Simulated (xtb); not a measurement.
# GFN2-xTB run of MnClO3 (MnO3Cl)

What is the energy change on altering one bond length of MnClO3 (MnO3Cl) at GFN2-xTB? 

The calculation is run with xtb 6.7.1.

2 further runs of the same task are left out: 2 set aside as unsound or not needed.

## 1. The system as given

MnClO3 has 5 atoms, charge 0, and is taken as a singlet. As SMILES, `[O]=[Mn](=[O])(=[O])[Cl]`. The coordinates come from a PBE0-D4/def2-TZVP relaxation.

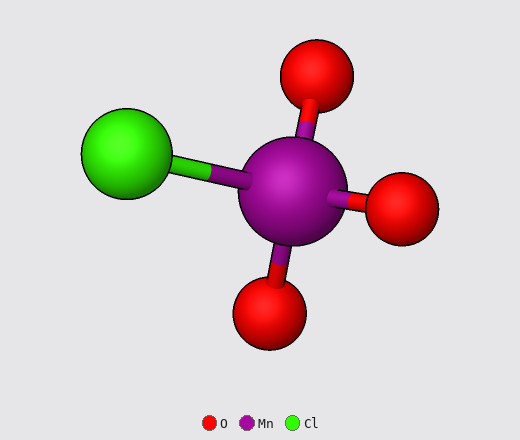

Viewed from a chosen angle; oxygen red, manganese purple, chlorine green.

## 2. Energy and gradient at GFN2-xTB

mol.xyz

```xyz
5
ClMnO3
O     -0.55217000    -0.39304000     1.43909000
Mn    -0.00139000    -0.14074000     0.02090000
O      1.44992000    -0.64381000    -0.11655000
O     -0.91555000    -0.75980000    -1.05584000
Cl     0.01920000     1.93737000    -0.28760000
```

Launch:

```
$ xtb mol.xyz --grad --gfn2 > xtb.out 2> xtb.err
```

Standard output:

```text
* xtb version 6.7.1
[...]
          :  # basis functions                  32          :
[...]
          :  # electrons                        32          :
[...]
          :  Hamiltonian                  GFN2-xTB          :
[...]
          :  net charge                          0          :
          :  unpaired electrons                  0          :
[...]
   *** convergence criteria satisfied after 14 iterations ***
[...]
         ::                     SUMMARY                     ::
         :::::::::::::::::::::::::::::::::::::::::::::::::::::
         :: total energy             -19.609047415434 Eh    ::
         :: gradient norm              0.107095927069 Eh/a0 ::
         :: HOMO-LUMO gap              2.703336937417 eV    ::
         ::.................................................::
         :: SCC energy               -19.669048106764 Eh    ::
         :: -> isotropic ES            0.110932618863 Eh    ::
         :: -> anisotropic ES          0.000048615357 Eh    ::
         :: -> anisotropic XC         -0.004880873637 Eh    ::
         :: -> dispersion             -0.002901238925 Eh    ::
         :: repulsion energy           0.060000691330 Eh    ::
         :: add. restraining           0.000000000000 Eh    ::
         :: total charge              -0.000000000000 e     ::
         :::::::::::::::::::::::::::::::::::::::::::::::::::::
[...]
        16        2.0000           -0.4971917             -13.5293 (HOMO)
        17                         -0.3978459             -10.8259 (LUMO)
[...]
     #   Z          covCN         q      C6AA      α(0)
     1   8 O        0.728    -0.357    20.901     6.126
     2  25 Mn       2.942     1.150    51.547    18.071
     3   8 O        0.728    -0.357    20.901     6.126
     4   8 O        0.728    -0.357    20.901     6.126
     5  17 Cl       0.758    -0.078   101.384    15.402
[...]
     #   Z sym  total        # sym  WBO       # sym  WBO       # sym  WBO
 ---------------------------------------------------------------------------
     1   8 O    2.494 --     2 Mn   2.077     4 O    0.154     3 O    0.154
                             5 Cl   0.110
     2  25 Mn   7.439 --     3 O    2.077     1 O    2.077     4 O    2.077
                             5 Cl   1.209
     3   8 O    2.494 --     2 Mn   2.077     4 O    0.154     1 O    0.154
                             5 Cl   0.110
     4   8 O    2.494 --     2 Mn   2.077     3 O    0.154     1 O    0.154
                             5 Cl   0.110
     5  17 Cl   1.539 --     2 Mn   1.209     4 O    0.110     3 O    0.110
                             1 O    0.110
 ---------------------------------------------------------------------------
[...]
molecular dipole:
                 x           y           z       tot (Debye)
 q only:        0.006       0.622      -0.092
   full:        0.007       0.699      -0.104       1.797
molecular quadrupole (traceless):
[...]
          | TOTAL ENERGY              -19.609047415434 Eh   |
          | GRADIENT NORM               0.107095927069 Eh/α |
          | HOMO-LUMO GAP               2.703336937417 eV   |
           -------------------------------------------------
[...]
```

Standard error:

```text
normal termination of xtb
```

Run time: 0.03 s. Hardware: 1 thread of Intel Xeon 6975P-C (Granite Rapids), shared host.

## 3. The distorted shape, same level

mol.coord

```
$coord
     -1.355685742354     -0.885765657217      3.523454830601  o
     -0.002626719313     -0.265960054780      0.039495276005  mn
      2.739951702617     -1.216624576295     -0.220247579825  o
     -1.730138753401     -1.435813909491     -1.995248431425  o
      0.036282741593      3.661098702066     -0.543485233442  cl
$end
```

Launch:

```
$ xtb mol.coord --gfn2 --grad | tee run.log
```

Standard output (excerpt; [...] marks lines left out):

```text
* xtb version 6.7.1
[...]
          :  # basis functions                  32          :
[...]
          :  # electrons                        32          :
[...]
          :  Hamiltonian                  GFN2-xTB          :
[...]
          :  net charge                          0          :
          :  unpaired electrons                  0          :
[...]
   *** convergence criteria satisfied after 20 iterations ***
[...]
         ::                     SUMMARY                     ::
         :::::::::::::::::::::::::::::::::::::::::::::::::::::
         :: total energy             -19.516947280016 Eh    ::
         :: gradient norm              0.147816734384 Eh/a0 ::
         :: HOMO-LUMO gap              1.261101076126 eV    ::
         ::.................................................::
         :: SCC energy               -19.558263107241 Eh    ::
         :: -> isotropic ES            0.107741292682 Eh    ::
         :: -> anisotropic ES          0.000526425082 Eh    ::
         :: -> anisotropic XC         -0.003954601236 Eh    ::
         :: -> dispersion             -0.002784296526 Eh    ::
         :: repulsion energy           0.041315827225 Eh    ::
         :: add. restraining           0.000000000000 Eh    ::
         :: total charge               0.000000000001 e     ::
         :::::::::::::::::::::::::::::::::::::::::::::::::::::
[...]
        16        2.0000           -0.4850309             -13.1984 (HOMO)
        17                         -0.4386863             -11.9373 (LUMO)
[...]
molecular dipole:
                 x           y           z       tot (Debye)
 q only:        0.184       0.806      -0.563
   full:        0.194       0.948      -0.605       2.901
molecular quadrupole (traceless):
[...]
          | TOTAL ENERGY              -19.516947280016 Eh   |
          | GRADIENT NORM               0.147816734384 Eh/α |
          | HOMO-LUMO GAP               1.261101076126 eV   |
           -------------------------------------------------
[...]
```

Standard error:

```text
normal termination of xtb
```

Wall time 0.03 s (1 thread of Intel Xeon 6975P-C (Granite Rapids), shared host).

## 4. Summary of results

At GFN2-xTB:

| quantity | value |
| --- | --- |
| first shape: total energy | -19.60905 Eh |
| first shape: dipole moment | 1.80 D |
| first shape: HOMO energy | -13.53 eV |
| first shape: LUMO energy | -10.83 eV |
| first shape: HOMO–LUMO gap | 2.70 eV |
| first shape: dispersion energy | -7.62 kJ/mol |
| first shape: largest force on an atom | 2.958 eV/Å |
| first shape: mean polarisability (D4 model) | 51.9 bohr³ |
| distorted shape: total energy | -19.51695 Eh |
| distorted shape: dipole moment | 2.90 D |
| distorted shape: HOMO energy | -13.20 eV |
| distorted shape: LUMO energy | -11.94 eV |
| distorted shape: HOMO–LUMO gap | 1.26 eV |
| distorted shape: dispersion energy | -7.31 kJ/mol |
| distorted shape: largest force on an atom | 5.593 eV/Å |
| distorted shape: mean polarisability (D4 model) | 51.7 bohr³ |
| energy change with the O1–Mn2 bond stretched from 1.542 to 2.005 Å | 2.506 eV |

**Reading.** With the O1–Mn2 bond stretched from 1.542 to 2.005 Å the energy rises by 2.51 eV (58 kcal/mol). The first shape isn't relaxed at this level, so the change isn't measured from a minimum. The largest force (first shape) is 2.96 eV/Å: the shape isn't a stationary point for this species at this level. Mulliken charges (distorted shape) run from -0.38 on O1 to +1.04 on Mn2.
